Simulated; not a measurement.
## Molecular dynamics of Si2PH6F (part 1 of 6)

The run: molecular dynamics of Si2PH6F. Method and program: RKS PBE0/STO-3G.

It belongs to a series of runs on one base structure; here: dynamics from the start. Figures and captions count atoms from 1; the log counts them from 0 in places.

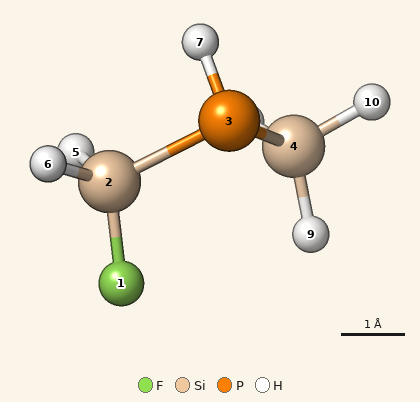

The structure as given in the input (ball-and-stick view, seen at a tilt; atoms are numbered from 1 in the order of the input).

The input:
```yaml
crystal:
  periodic: [false, false, false]
  atoms:
    - { symbol: F, position_ang: [-1.751335, 0.166613, 1.745614] }
    - { symbol: Si, position_ang: [-1.002845, 1.140067, 0.64482] }
    - { symbol: P, position_ang: [1.147143, 0.6163, 0.474867] }
    - { symbol: Si, position_ang: [0.85775, -1.351023, -0.484173] }
    - { symbol: H, position_ang: [-1.709732, 1.020389, -0.619677] }
    - { symbol: H, position_ang: [-1.129389, 2.517374, 1.081252] }
    - { symbol: H, position_ang: [1.273075, 1.296902, -0.750349] }
    - { symbol: H, position_ang: [-0.016313, -1.302541, -1.635386] }
    - { symbol: H, position_ang: [0.28634, -2.27597, 0.464904] }
    - { symbol: H, position_ang: [2.128508, -1.879311, -0.918971] }
basis:
  gaussian: { orbitals: STO-3G }
hamiltonian:
  xc: pbe0
md:
  timestep: 1.0
  n_steps: 266
  ensemble: nve_milne
  temperature: 300.0
  initial_velocities: maxwell_boltzmann
  seed: 573723
scf:
  lower_state_search: "off"
```

Command:
```bash
dft run input.yaml --threads 1 --pin off --max-ram 2048MiB --backend cpu --events-out ev --progress --plain --runs-dir out
```

What the program printed:
```
Engine: dft, aarch64-unknown-linux-gnu
Functional definition: PBE0
  parameter a = 0.25
  parameter kappa = 0.804
  parameter beta = 0.06672455060314922
  exchange = (1 - a)*pbe_x(kappa = kappa, mu = beta*pi^2/3) + a*exact_x
  correlation = pbe_c(beta = beta)
these checks for a lower state are left out or cut short: stability, starts, cluster_reference, orbital_swaps, neighbouring_geometries, increment
495 factors; integrals over basis functions are off by at most 1.0e-5 eV
mean field evaluation 1: about -27518.1196 eV, gradient 2.2e1 eV
mean field evaluation 2: about -27518.4719 eV, gradient 2.2e1 eV
mean field evaluation 4: about -27520.1011 eV, gradient 4.4e-1 eV
mean field evaluation 8: about -27520.0886 eV, gradient 2.4e-3 eV
mean field -27520.08858520 eV, -1011.3446017199 hartree, gradient 9.4e-6 eV, S^2 0.000000; 0 other end points of the search recorded, 0 dependent functions left out
the calculation of the forces begins
reference -27520.08860072 eV, -1011.3446022903 hartree; 29, 29 occupied and 9, 9 virtual orbitals, 495 factors
md step     0: t =     0.00 fs  T =   300.0 K  F+E_penalty+E_count = -27520.08858520 eV  E_kin = 0.310224 eV  conserved = -27519.77836120 eV  (11 SCF iters)
these checks for a lower state are left out or cut short: stability, starts, cluster_reference, orbital_swaps, neighbouring_geometries, increment
495 factors; integrals over basis functions are off by at most 1.1e-5 eV
mean field evaluation 16: about -27520.0713 eV, gradient 6.4e-2 eV
mean field -27520.07137313 eV, -1011.3439691881 hartree, gradient 2.9e-6 eV, S^2 0.000000; 0 other end points of the search recorded, 0 dependent functions left out
the calculation of the forces begins
reference -27520.07138868 eV, -1011.3439697595 hartree; 29, 29 occupied and 9, 9 virtual orbitals, 495 factors
md step     1: t =     1.00 fs  T =   284.2 K  F+E_penalty+E_count = -27520.07137313 eV  E_kin = 0.293842 eV  conserved = -27519.77753077 eV  (17 SCF iters)
[... from here on the SCF iterations and repeated set-up lines of each step are left out, up to the last step ...]
md step     2: t =     2.00 fs  T =   247.5 K  F+E_penalty+E_count = -27520.03424199 eV  E_kin = 0.255961 eV  conserved = -27519.77828062 eV  (17 SCF iters)
md step     3: t =     3.00 fs  T =   214.6 K  F+E_penalty+E_count = -27520.00033358 eV  E_kin = 0.221879 eV  conserved = -27519.77845488 eV  (18 SCF iters)
md step     4: t =     4.00 fs  T =   198.4 K  F+E_penalty+E_count = -27519.98357249 eV  E_kin = 0.205153 eV  conserved = -27519.77841984 eV  (18 SCF iters)
md step     5: t =     5.00 fs  T =   194.1 K  F+E_penalty+E_count = -27519.97915245 eV  E_kin = 0.200753 eV  conserved = -27519.77839940 eV  (18 SCF iters)
md step     6: t =     6.00 fs  T =   185.1 K  F+E_penalty+E_count = -27519.96953446 eV  E_kin = 0.191358 eV  conserved = -27519.77817678 eV  (18 SCF iters)
md step     7: t =     7.00 fs  T =   157.5 K  F+E_penalty+E_count = -27519.94136420 eV  E_kin = 0.162910 eV  conserved = -27519.77845394 eV  (18 SCF iters)
md step     8: t =     8.00 fs  T =   117.1 K  F+E_penalty+E_count = -27519.89953883 eV  E_kin = 0.121080 eV  conserved = -27519.77845839 eV  (18 SCF iters)
md step     9: t =     9.00 fs  T =    84.1 K  F+E_penalty+E_count = -27519.86530117 eV  E_kin = 0.086950 eV  conserved = -27519.77835113 eV  (18 SCF iters)
md step    10: t =    10.00 fs  T =    77.3 K  F+E_penalty+E_count = -27519.85836355 eV  E_kin = 0.079969 eV  conserved = -27519.77839437 eV  (12 SCF iters)
md step    11: t =    11.00 fs  T =    95.0 K  F+E_penalty+E_count = -27519.87668659 eV  E_kin = 0.098284 eV  conserved = -27519.77840232 eV  (18 SCF iters)
md step    12: t =    12.00 fs  T =   116.0 K  F+E_penalty+E_count = -27519.89844783 eV  E_kin = 0.119916 eV  conserved = -27519.77853207 eV  (18 SCF iters)
md step    13: t =    13.00 fs  T =   121.4 K  F+E_penalty+E_count = -27519.90370402 eV  E_kin = 0.125493 eV  conserved = -27519.77821119 eV  (18 SCF iters)
md step    14: t =    14.00 fs  T =   110.5 K  F+E_penalty+E_count = -27519.89264151 eV  E_kin = 0.114316 eV  conserved = -27519.77832592 eV  (18 SCF iters)
md step    15: t =    15.00 fs  T =   100.9 K  F+E_penalty+E_count = -27519.88274433 eV  E_kin = 0.104296 eV  conserved = -27519.77844828 eV  (18 SCF iters)
md step    16: t =    16.00 fs  T =   107.9 K  F+E_penalty+E_count = -27519.88996355 eV  E_kin = 0.111540 eV  conserved = -27519.77842350 eV  (18 SCF iters)
md step    17: t =    17.00 fs  T =   132.3 K  F+E_penalty+E_count = -27519.91514234 eV  E_kin = 0.136787 eV  conserved = -27519.77835570 eV  (18 SCF iters)
md step    18: t =    18.00 fs  T =   159.9 K  F+E_penalty+E_count = -27519.94358686 eV  E_kin = 0.165385 eV  conserved = -27519.77820225 eV  (18 SCF iters)
md step    19: t =    19.00 fs  T =   173.0 K  F+E_penalty+E_count = -27519.95746624 eV  E_kin = 0.178943 eV  conserved = -27519.77852354 eV  (18 SCF iters)
md step    20: t =    20.00 fs  T =   166.4 K  F+E_penalty+E_count = -27519.95043298 eV  E_kin = 0.172058 eV  conserved = -27519.77837449 eV  (18 SCF iters)
md step    21: t =    21.00 fs  T =   150.7 K  F+E_penalty+E_count = -27519.93418143 eV  E_kin = 0.155877 eV  conserved = -27519.77830407 eV  (18 SCF iters)
md step    22: t =    22.00 fs  T =   146.6 K  F+E_penalty+E_count = -27519.93001735 eV  E_kin = 0.151580 eV  conserved = -27519.77843707 eV  (17 SCF iters)
md step    23: t =    23.00 fs  T =   163.9 K  F+E_penalty+E_count = -27519.94799277 eV  E_kin = 0.169519 eV  conserved = -27519.77847425 eV  (17 SCF iters)
md step    24: t =    24.00 fs  T =   191.7 K  F+E_penalty+E_count = -27519.97674596 eV  E_kin = 0.198257 eV  conserved = -27519.77848899 eV  (17 SCF iters)
md step    25: t =    25.00 fs  T =   209.9 K  F+E_penalty+E_count = -27519.99524831 eV  E_kin = 0.217061 eV  conserved = -27519.77818745 eV  (17 SCF iters)
md step    26: t =    26.00 fs  T =   209.0 K  F+E_penalty+E_count = -27519.99451954 eV  E_kin = 0.216120 eV  conserved = -27519.77839951 eV  (17 SCF iters)
md step    27: t =    27.00 fs  T =   199.4 K  F+E_penalty+E_count = -27519.98465262 eV  E_kin = 0.206205 eV  conserved = -27519.77844790 eV  (17 SCF iters)
md step    28: t =    28.00 fs  T =   197.0 K  F+E_penalty+E_count = -27519.98204994 eV  E_kin = 0.203676 eV  conserved = -27519.77837425 eV  (17 SCF iters)
md step    29: t =    29.00 fs  T =   208.9 K  F+E_penalty+E_count = -27519.99434044 eV  E_kin = 0.216028 eV  conserved = -27519.77831263 eV  (17 SCF iters)
md step    30: t =    30.00 fs  T =   228.3 K  F+E_penalty+E_count = -27520.01433657 eV  E_kin = 0.236036 eV  conserved = -27519.77830095 eV  (16 SCF iters)
md step    31: t =    31.00 fs  T =   239.9 K  F+E_penalty+E_count = -27520.02656110 eV  E_kin = 0.248038 eV  conserved = -27519.77852291 eV  (16 SCF iters)
md step    32: t =    32.00 fs  T =   232.5 K  F+E_penalty+E_count = -27520.01870911 eV  E_kin = 0.240444 eV  conserved = -27519.77826517 eV  (16 SCF iters)
md step    33: t =    33.00 fs  T =   206.6 K  F+E_penalty+E_count = -27519.99195318 eV  E_kin = 0.213639 eV  conserved = -27519.77831423 eV  (16 SCF iters)
md step    34: t =    34.00 fs  T =   177.4 K  F+E_penalty+E_count = -27519.96186976 eV  E_kin = 0.183407 eV  conserved = -27519.77846313 eV  (16 SCF iters)
md step    35: t =    35.00 fs  T =   160.7 K  F+E_penalty+E_count = -27519.94459491 eV  E_kin = 0.166126 eV  conserved = -27519.77846861 eV  (16 SCF iters)
md step    36: t =    36.00 fs  T =   157.6 K  F+E_penalty+E_count = -27519.94137121 eV  E_kin = 0.162956 eV  conserved = -27519.77841547 eV  (16 SCF iters)
md step    37: t =    37.00 fs  T =   154.3 K  F+E_penalty+E_count = -27519.93774032 eV  E_kin = 0.159515 eV  conserved = -27519.77822482 eV  (16 SCF iters)
md step    38: t =    38.00 fs  T =   137.5 K  F+E_penalty+E_count = -27519.92065138 eV  E_kin = 0.142187 eV  conserved = -27519.77846464 eV  (17 SCF iters)
md step    39: t =    39.00 fs  T =   110.0 K  F+E_penalty+E_count = -27519.89211377 eV  E_kin = 0.113736 eV  conserved = -27519.77837755 eV  (17 SCF iters)
md step    40: t =    40.00 fs  T =    84.4 K  F+E_penalty+E_count = -27519.86561068 eV  E_kin = 0.087293 eV  conserved = -27519.77831798 eV  (17 SCF iters)
md step    41: t =    41.00 fs  T =    72.9 K  F+E_penalty+E_count = -27519.85375970 eV  E_kin = 0.075436 eV  conserved = -27519.77832383 eV  (17 SCF iters)
md step    42: t =    42.00 fs  T =    77.8 K  F+E_penalty+E_count = -27519.85879200 eV  E_kin = 0.080436 eV  conserved = -27519.77835591 eV  (17 SCF iters)
md step    43: t =    43.00 fs  T =    90.9 K  F+E_penalty+E_count = -27519.87250804 eV  E_kin = 0.094040 eV  conserved = -27519.77846820 eV  (17 SCF iters)
md step    44: t =    44.00 fs  T =   100.3 K  F+E_penalty+E_count = -27519.88195699 eV  E_kin = 0.103734 eV  conserved = -27519.77822346 eV  (17 SCF iters)
md step    45: t =    45.00 fs  T =    97.6 K  F+E_penalty+E_count = -27519.87924958 eV  E_kin = 0.100919 eV  conserved = -27519.77833046 eV  (17 SCF iters)
md step    46: t =    46.00 fs  T =    87.7 K  F+E_penalty+E_count = -27519.86913726 eV  E_kin = 0.090673 eV  conserved = -27519.77846400 eV  (17 SCF iters)
md step    47: t =    47.00 fs  T =    83.9 K  F+E_penalty+E_count = -27519.86524188 eV  E_kin = 0.086802 eV  conserved = -27519.77843997 eV  (17 SCF iters)
md step    48: t =    48.00 fs  T =    94.9 K  F+E_penalty+E_count = -27519.87647034 eV  E_kin = 0.098120 eV  conserved = -27519.77835035 eV  (17 SCF iters)
md step    49: t =    49.00 fs  T =   114.5 K  F+E_penalty+E_count = -27519.89674860 eV  E_kin = 0.118424 eV  conserved = -27519.77832419 eV  (17 SCF iters)
md step    50: t =    50.00 fs  T =   129.5 K  F+E_penalty+E_count = -27519.91244091 eV  E_kin = 0.133938 eV  conserved = -27519.77850287 eV  (17 SCF iters)
md step    51: t =    51.00 fs  T =   133.9 K  F+E_penalty+E_count = -27519.91681114 eV  E_kin = 0.138490 eV  conserved = -27519.77832076 eV  (17 SCF iters)
md step    52: t =    52.00 fs  T =   132.5 K  F+E_penalty+E_count = -27519.91529052 eV  E_kin = 0.136969 eV  conserved = -27519.77832199 eV  (17 SCF iters)
md step    53: t =    53.00 fs  T =   136.2 K  F+E_penalty+E_count = -27519.91921840 eV  E_kin = 0.140891 eV  conserved = -27519.77832770 eV  (17 SCF iters)
md step    54: t =    54.00 fs  T =   152.6 K  F+E_penalty+E_count = -27519.93625133 eV  E_kin = 0.157837 eV  conserved = -27519.77841463 eV  (16 SCF iters)
md step    55: t =    55.00 fs  T =   180.6 K  F+E_penalty+E_count = -27519.96520193 eV  E_kin = 0.186783 eV  conserved = -27519.77841899 eV  (16 SCF iters)
md step    56: t =    56.00 fs  T =   210.3 K  F+E_penalty+E_count = -27519.99561964 eV  E_kin = 0.217421 eV  conserved = -27519.77819895 eV  (16 SCF iters)
md step    57: t =    57.00 fs  T =   228.6 K  F+E_penalty+E_count = -27520.01480495 eV  E_kin = 0.236402 eV  conserved = -27519.77840332 eV  (16 SCF iters)
md step    58: t =    58.00 fs  T =   231.8 K  F+E_penalty+E_count = -27520.01811425 eV  E_kin = 0.239675 eV  conserved = -27519.77843907 eV  (16 SCF iters)
md step    59: t =    59.00 fs  T =   227.2 K  F+E_penalty+E_count = -27520.01329352 eV  E_kin = 0.234915 eV  conserved = -27519.77837876 eV  (16 SCF iters)
md step    60: t =    60.00 fs  T =   226.4 K  F+E_penalty+E_count = -27520.01246722 eV  E_kin = 0.234117 eV  conserved = -27519.77835028 eV  (16 SCF iters)
md step    61: t =    61.00 fs  T =   231.5 K  F+E_penalty+E_count = -27520.01780336 eV  E_kin = 0.239405 eV  conserved = -27519.77839858 eV  (16 SCF iters)
md step    62: t =    62.00 fs  T =   232.7 K  F+E_penalty+E_count = -27520.01911416 eV  E_kin = 0.240613 eV  conserved = -27519.77850110 eV  (17 SCF iters)
md step    63: t =    63.00 fs  T =   219.0 K  F+E_penalty+E_count = -27520.00472196 eV  E_kin = 0.226441 eV  conserved = -27519.77828112 eV  (17 SCF iters)
md step    64: t =    64.00 fs  T =   188.3 K  F+E_penalty+E_count = -27519.97306888 eV  E_kin = 0.194753 eV  conserved = -27519.77831608 eV  (17 SCF iters)
md step    65: t =    65.00 fs  T =   150.6 K  F+E_penalty+E_count = -27519.93410478 eV  E_kin = 0.155741 eV  conserved = -27519.77836378 eV  (17 SCF iters)
md step    66: t =    66.00 fs  T =   119.3 K  F+E_penalty+E_count = -27519.90179208 eV  E_kin = 0.123374 eV  conserved = -27519.77841790 eV  (17 SCF iters)
md step    67: t =    67.00 fs  T =   103.0 K  F+E_penalty+E_count = -27519.88490127 eV  E_kin = 0.106550 eV  conserved = -27519.77835086 eV  (17 SCF iters)
md step    68: t =    68.00 fs  T =    99.1 K  F+E_penalty+E_count = -27519.88067814 eV  E_kin = 0.102432 eV  conserved = -27519.77824592 eV  (17 SCF iters)
md step    69: t =    69.00 fs  T =    95.8 K  F+E_penalty+E_count = -27519.87748269 eV  E_kin = 0.099033 eV  conserved = -27519.77844936 eV  (17 SCF iters)
md step    70: t =    70.00 fs  T =    83.9 K  F+E_penalty+E_count = -27519.86514884 eV  E_kin = 0.086749 eV  conserved = -27519.77839947 eV  (17 SCF iters)
md step    71: t =    71.00 fs  T =    65.2 K  F+E_penalty+E_count = -27519.84573905 eV  E_kin = 0.067381 eV  conserved = -27519.77835788 eV  (17 SCF iters)
md step    72: t =    72.00 fs  T =    53.1 K  F+E_penalty+E_count = -27519.83332125 eV  E_kin = 0.054931 eV  conserved = -27519.77839056 eV  (17 SCF iters)
md step    73: t =    73.00 fs  T =    59.5 K  F+E_penalty+E_count = -27519.83997070 eV  E_kin = 0.061488 eV  conserved = -27519.77848289 eV  (17 SCF iters)
md step    74: t =    74.00 fs  T =    81.8 K  F+E_penalty+E_count = -27519.86306466 eV  E_kin = 0.084569 eV  conserved = -27519.77849609 eV  (17 SCF iters)
md step    75: t =    75.00 fs  T =   105.2 K  F+E_penalty+E_count = -27519.88703139 eV  E_kin = 0.108750 eV  conserved = -27519.77828181 eV  (17 SCF iters)
md step    76: t =    76.00 fs  T =   115.5 K  F+E_penalty+E_count = -27519.89784341 eV  E_kin = 0.119479 eV  conserved = -27519.77836467 eV  (17 SCF iters)
md step    77: t =    77.00 fs  T =   112.4 K  F+E_penalty+E_count = -27519.89466456 eV  E_kin = 0.116262 eV  conserved = -27519.77840276 eV  (18 SCF iters)
md step    78: t =    78.00 fs  T =   107.2 K  F+E_penalty+E_count = -27519.88925325 eV  E_kin = 0.110862 eV  conserved = -27519.77839149 eV  (18 SCF iters)
md step    79: t =    79.00 fs  T =   113.3 K  F+E_penalty+E_count = -27519.89553128 eV  E_kin = 0.117195 eV  conserved = -27519.77833661 eV  (18 SCF iters)
md step    80: t =    80.00 fs  T =   134.5 K  F+E_penalty+E_count = -27519.91737437 eV  E_kin = 0.139041 eV  conserved = -27519.77833315 eV  (18 SCF iters)
md step    81: t =    81.00 fs  T =   161.0 K  F+E_penalty+E_count = -27519.94491253 eV  E_kin = 0.166458 eV  conserved = -27519.77845473 eV  (18 SCF iters)
md step    82: t =    82.00 fs  T =   177.7 K  F+E_penalty+E_count = -27519.96206441 eV  E_kin = 0.183714 eV  conserved = -27519.77835019 eV  (18 SCF iters)
md step    83: t =    83.00 fs  T =   176.5 K  F+E_penalty+E_count = -27519.96082490 eV  E_kin = 0.182481 eV  conserved = -27519.77834342 eV  (18 SCF iters)
md step    84: t =    84.00 fs  T =   166.0 K  F+E_penalty+E_count = -27519.95007071 eV  E_kin = 0.171650 eV  conserved = -27519.77842064 eV  (18 SCF iters)
md step    85: t =    85.00 fs  T =   164.0 K  F+E_penalty+E_count = -27519.94805819 eV  E_kin = 0.169553 eV  conserved = -27519.77850538 eV  (17 SCF iters)
md step    86: t =    86.00 fs  T =   179.8 K  F+E_penalty+E_count = -27519.96435044 eV  E_kin = 0.185886 eV  conserved = -27519.77846435 eV  (18 SCF iters)
md step    87: t =    87.00 fs  T =   204.1 K  F+E_penalty+E_count = -27519.98934180 eV  E_kin = 0.211029 eV  conserved = -27519.77831246 eV  (18 SCF iters)
md step    88: t =    88.00 fs  T =   218.0 K  F+E_penalty+E_count = -27520.00384574 eV  E_kin = 0.225449 eV  conserved = -27519.77839657 eV  (18 SCF iters)
md step    89: t =    89.00 fs  T =   212.0 K  F+E_penalty+E_count = -27519.99762019 eV  E_kin = 0.219234 eV  conserved = -27519.77838631 eV  (18 SCF iters)
md step    90: t =    90.00 fs  T =   193.0 K  F+E_penalty+E_count = -27519.97791846 eV  E_kin = 0.199589 eV  conserved = -27519.77832923 eV  (18 SCF iters)
md step    91: t =    91.00 fs  T =   177.5 K  F+E_penalty+E_count = -27519.96191306 eV  E_kin = 0.183592 eV  conserved = -27519.77832070 eV  (18 SCF iters)
md step    92: t =    92.00 fs  T =   176.7 K  F+E_penalty+E_count = -27519.96113820 eV  E_kin = 0.182763 eV  conserved = -27519.77837521 eV  (18 SCF iters)
md step    93: t =    93.00 fs  T =   187.0 K  F+E_penalty+E_count = -27519.97184160 eV  E_kin = 0.193415 eV  conserved = -27519.77842664 eV  (18 SCF iters)
md step    94: t =    94.00 fs  T =   192.9 K  F+E_penalty+E_count = -27519.97772273 eV  E_kin = 0.199433 eV  conserved = -27519.77829015 eV  (18 SCF iters)
md step    95: t =    95.00 fs  T =   179.2 K  F+E_penalty+E_count = -27519.96367263 eV  E_kin = 0.185345 eV  conserved = -27519.77832721 eV  (18 SCF iters)
md step    96: t =    96.00 fs  T =   147.0 K  F+E_penalty+E_count = -27519.93048261 eV  E_kin = 0.152044 eV  conserved = -27519.77843867 eV  (17 SCF iters)
md step    97: t =    97.00 fs  T =   113.9 K  F+E_penalty+E_count = -27519.89625483 eV  E_kin = 0.117811 eV  conserved = -27519.77844410 eV  (17 SCF iters)
md step    98: t =    98.00 fs  T =    98.5 K  F+E_penalty+E_count = -27519.88024623 eV  E_kin = 0.101833 eV  conserved = -27519.77841315 eV  (17 SCF iters)
md step    99: t =    99.00 fs  T =   101.7 K  F+E_penalty+E_count = -27519.88350680 eV  E_kin = 0.105141 eV  conserved = -27519.77836543 eV  (17 SCF iters)
md step   100: t =   100.00 fs  T =   106.5 K  F+E_penalty+E_count = -27519.88852518 eV  E_kin = 0.110108 eV  conserved = -27519.77841764 eV  (17 SCF iters)
md step   101: t =   101.00 fs  T =    96.7 K  F+E_penalty+E_count = -27519.87830610 eV  E_kin = 0.099955 eV  conserved = -27519.77835062 eV  (17 SCF iters)
md step   102: t =   102.00 fs  T =    72.5 K  F+E_penalty+E_count = -27519.85329357 eV  E_kin = 0.075005 eV  conserved = -27519.77828880 eV  (17 SCF iters)
md step   103: t =   103.00 fs  T =    50.1 K  F+E_penalty+E_count = -27519.83012656 eV  E_kin = 0.051775 eV  conserved = -27519.77835111 eV  (17 SCF iters)
md step   104: t =   104.00 fs  T =    46.2 K  F+E_penalty+E_count = -27519.82618019 eV  E_kin = 0.047794 eV  conserved = -27519.77838614 eV  (12 SCF iters)
md step   105: t =   105.00 fs  T =    64.5 K  F+E_penalty+E_count = -27519.84508558 eV  E_kin = 0.066708 eV  conserved = -27519.77837752 eV  (11 SCF iters)
md step   106: t =   106.00 fs  T =    92.2 K  F+E_penalty+E_count = -27519.87368041 eV  E_kin = 0.095384 eV  conserved = -27519.77829659 eV  (17 SCF iters)
md step   107: t =   107.00 fs  T =   110.2 K  F+E_penalty+E_count = -27519.89230631 eV  E_kin = 0.113965 eV  conserved = -27519.77834173 eV  (17 SCF iters)
md step   108: t =   108.00 fs  T =   109.7 K  F+E_penalty+E_count = -27519.89182551 eV  E_kin = 0.113412 eV  conserved = -27519.77841334 eV  (17 SCF iters)
md step   109: t =   109.00 fs  T =   101.1 K  F+E_penalty+E_count = -27519.88299269 eV  E_kin = 0.104597 eV  conserved = -27519.77839576 eV  (17 SCF iters)
md step   110: t =   110.00 fs  T =   105.0 K  F+E_penalty+E_count = -27519.88700615 eV  E_kin = 0.108589 eV  conserved = -27519.77841729 eV  (17 SCF iters)
md step   111: t =   111.00 fs  T =   130.4 K  F+E_penalty+E_count = -27519.91326451 eV  E_kin = 0.134858 eV  conserved = -27519.77840654 eV  (17 SCF iters)
md step   112: t =   112.00 fs  T =   164.5 K  F+E_penalty+E_count = -27519.94856976 eV  E_kin = 0.170142 eV  conserved = -27519.77842777 eV  (17 SCF iters)
md step   113: t =   113.00 fs  T =   186.1 K  F+E_penalty+E_count = -27519.97081487 eV  E_kin = 0.192475 eV  conserved = -27519.77833957 eV  (17 SCF iters)
md step   114: t =   114.00 fs  T =   186.2 K  F+E_penalty+E_count = -27519.97086429 eV  E_kin = 0.192577 eV  conserved = -27519.77828725 eV  (17 SCF iters)
md step   115: t =   115.00 fs  T =   175.4 K  F+E_penalty+E_count = -27519.95977060 eV  E_kin = 0.181404 eV  conserved = -27519.77836618 eV  (17 SCF iters)
md step   116: t =   116.00 fs  T =   172.6 K  F+E_penalty+E_count = -27519.95683573 eV  E_kin = 0.178455 eV  conserved = -27519.77838070 eV  (18 SCF iters)
md step   117: t =   117.00 fs  T =   187.8 K  F+E_penalty+E_count = -27519.97253266 eV  E_kin = 0.194157 eV  conserved = -27519.77837516 eV  (18 SCF iters)
md step   118: t =   118.00 fs  T =   214.3 K  F+E_penalty+E_count = -27519.99986622 eV  E_kin = 0.221574 eV  conserved = -27519.77829195 eV  (18 SCF iters)
md step   119: t =   119.00 fs  T =   233.4 K  F+E_penalty+E_count = -27520.01974871 eV  E_kin = 0.241378 eV  conserved = -27519.77837040 eV  (18 SCF iters)
```

Cost: the PBE0/STO-3G dynamics run behind this (10 atoms in its input) took 6.7 min of wall time on one thread of Arm Neoverse V1, with a peak memory of 0.1 GiB. The host was shared, and the program was a development build.
